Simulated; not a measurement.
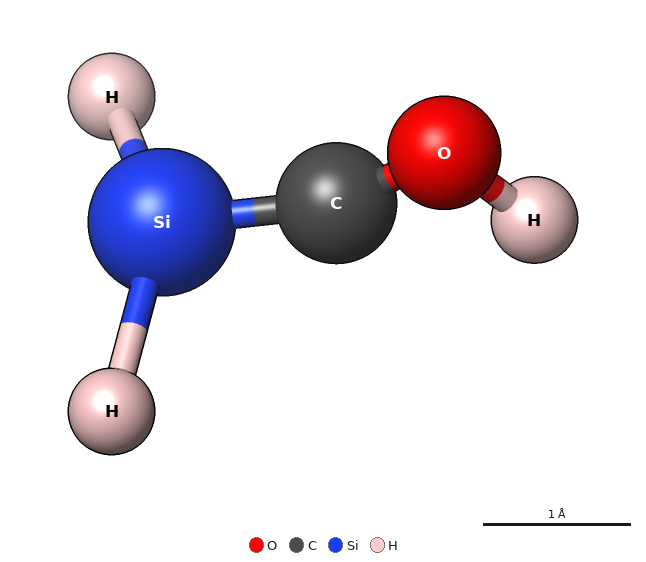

The structure as it stands in the input.

The calculation was set up as follows.

```yaml
crystal:
  periodic: [false, false, false]
  atoms:
    - {symbol: O, position_ang: [0.709152, 0.957722, -0.483759]}
    - {symbol: C, position_ang: [0.244725, 0.248795, -0.178163]}
    - {symbol: Si, position_ang: [-0.606829, -0.287984, 0.489140]}
    - {symbol: H, position_ang: [1.273749, 0.482328, -1.043859]}
    - {symbol: H, position_ang: [-1.749854, -0.548294, -0.468163]}
    - {symbol: H, position_ang: [0.129056, -0.852567, 1.684803]}
basis:
  gaussian: {orbitals: def2-SVP}
total_charge: 1
hamiltonian: {xc: pbe, dispersion: d4}
relax: {f_tol: 0.03, max_steps: 250}
```

Command:

```sh
dft run in.yaml --threads 2 --pin off --events-out ev --progress --plain --max-ram 4352MiB
```

What the program printed (its end):

```
671 factors; their error is unknown
mean field -10987.00649632 eV, -403.7650414794 hartree, gradient 2.2e-5 eV, S^2 0.000000; 1 other end points of the search recorded, 0 dependent functions left out
the calculation of the forces begins
reference -10987.00652495 eV, -403.7650425313 hartree; 15, 15 occupied and 46, 46 virtual orbitals, 671 factors
Total energy: -10987.07874053 eV, -403.7676964050 hartree
Atom 0 at     1.076046     1.194451    -0.770289 Å, force    -0.006679    -0.016864     0.004130 eV/Å
Atom 1 at     0.375584     0.288284    -0.287648 Å, force     0.011722     0.017415    -0.008042 eV/Å
Atom 2 at    -0.891129    -0.394039     0.721667 Å, force    -0.000705    -0.001689     0.002231 eV/Å
Atom 3 at     1.774382     0.890795    -1.422011 Å, force    -0.001714     0.002715     0.000973 eV/Å
Atom 4 at    -2.038149    -0.849158    -0.117193 Å, force    -0.000756    -0.000987     0.000381 eV/Å
Atom 5 at    -0.296734    -1.130333     1.875472 Å, force    -0.001867    -0.000591     0.000328 eV/Å
Dipole moment:     0.152782    -0.112949    -0.149165 e Å
```

Run time: the calculation behind this (6 atoms in its input) took 9.5 s of wall time on 2 threads of Arm Neoverse V2. The host was shared, and the program was a development build.
